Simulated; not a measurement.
# BNH (doublet): trial inputs and their diagnosis

2 inputs are run for BNH (doublet) as typed; the log has to tell whether the result can be used and what must change.

Method: the settings change from run to run; program: unnamed code, Gaussian basis.

### Step 1. The geometry

The geometry is a PBE0/def2-TZVP stationary point (not a proven minimum) of the parent state, kept for this charge and spin.

3 atoms, charge 0, spin multiplicity 2.

Atoms are counted from 1 here; the program's logs count them from 0.

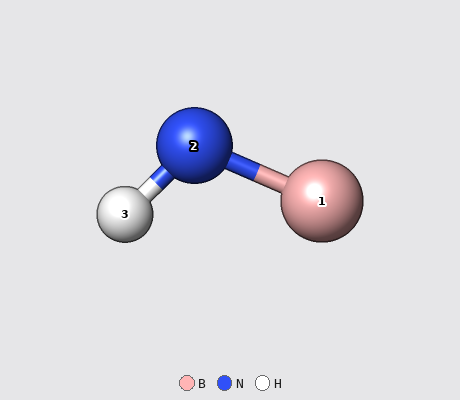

The geometry (boron pink, nitrogen blue, hydrogen white); atoms are numbered from 1 in the order of the file.

### Step 2. Input 1

in.yaml

```yaml
crystal:
  periodic: [false, false, false]
  atoms:
    - {symbol: B, position_ang: [0.000000, 0.079752, 0.863775]}
    - {symbol: N, position_ang: [0.000000, -0.117617, -0.587927]}
    - {symbol: H, position_ang: [0.000000, 0.779045, -1.094669]}
basis:
  gaussian: {orbitals: 6-31G}
correlation: {method: sc_nevpt2, electrons: valence, active_space: {window: {electrons: 3, orbitals: 3}}}
magnetization: {spin_polarized: true, initial_magnetization: 1}
```

Launch:

```sh
> dft run in.yaml --threads 1 --pin off --events-out ev --progress --plain --max-ram 2393MiB
```

Standard output:

```text
Error: invalid value for `correlation.active_space`: it starts from restricted Hartree–Fock orbitals; set hamiltonian.xc: hf without magnetization.spin_polarized
```

Wall time 0.03 s (1 thread of Intel Xeon 6975P-C, shared host).

**Diagnosis.** The run was refused. An active space is asked on unrestricted orbitals. Fix: drop spin_polarized: true.

### Step 3. Input 2

in.yaml

```yaml
crystal:
  periodic: [false, false, false]
  atoms:
    - {symbol: B, position_ang: [0.000000, 0.079752, 0.863775]}
    - {symbol: N, position_ang: [0.000000, -0.117617, -0.587927]}
    - {symbol: H, position_ang: [0.000000, 0.779045, -1.094669]}
basis:
  gaussian: {orbitals: def2-mTZVP}
magnetization: {spin_polarized: false, initial_magnetization: 1}
correlation: {method: ccsdtqp, electrons: all}
scf: {lower_state_search: light}
output: {forces: true}
```

Same command.

Standard output:

```text
Error: YAML parse error: error: line 10 column 23: unknown variant `ccsdtqp`, expected one of mp2, rpa, ccsd, ccsd_t, bccd, bccd_t, ccsdt, ccsdt_q, ccsdt_q_b, ccsdtq, fci, sc_nevpt2, fic_nevpt4_sd, fic_mrcisd_q, fic_mrcisd_q_relaxed
  --> <input>:10:23
   |
 8 |   gaussian: {orbitals: def2-mTZVP}
 9 | magnetization: {spin_polarized: false, initial_magnetization: 1}
10 | correlation: {method: ccsdtqp, electrons: all}
   |                       ^ unknown variant `ccsdtqp`, expected one of mp2, rpa, ccsd, ccsd_t, bccd, bccd_t, ccsdt, ccsdt_q, ccsdt_q_b, ccsdtq, fci, sc_nevpt2, fic_nevpt4_sd, fic_mrcisd_q, fic_mrcisd_q_relaxed
11 | scf: {lower_state_search: light}
12 | output: {forces: true}
   |
```

Run time: 0.03 s. Hardware: 1 thread of Intel Xeon 6975P-C, shared host.

Diagnosis: The run was refused. The method's name isn't one that the program knows. To mend it, name one from the list in the message.

### Step 4. How the runs ended

```tsv
input	level	ended	cause	time
1	NEVPT2(3,3)/6-31G	refused	an active space is asked on unrestricted orbitals	0.03 s
2	'ccsdtqp'/def2-mTZVP	refused	the method's name isn't one that the program knows	0.03 s
```

2 refused.
